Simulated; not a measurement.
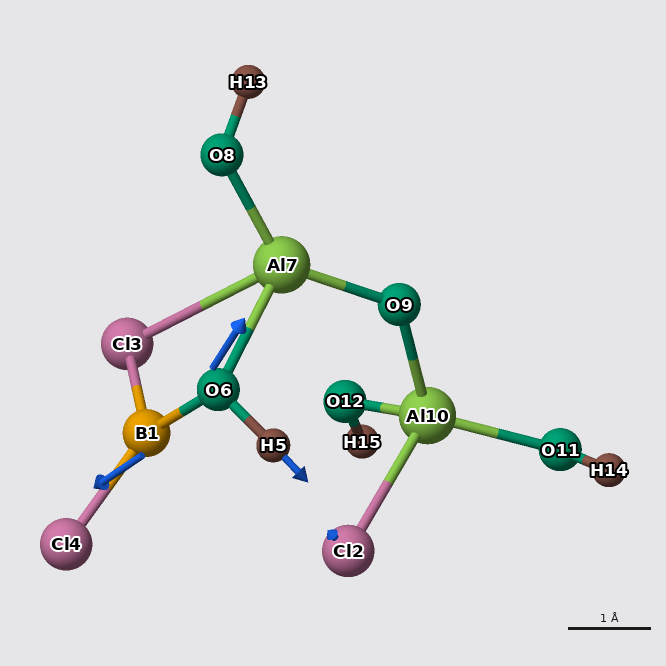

Arrows show the forces on the atoms, 0.9 Å of arrow for 1 eV/Å; forces under a tenth of the largest aren't drawn. Level of theory: PBE0-D4/def2-SVP.

Along which bond is the force strongest?

Answer. B1–O6, now 1.369 Å: the forces push its atoms apart, so a first step downhill lengthens it.

The PBE0-D4/def2-SVP run behind this (15 atoms in its input) took 2.4 min of wall time on one NVIDIA H100 GPU, with 4 threads of AMD EPYC 7R13. The host and GPU were shared, and the program was a development build.
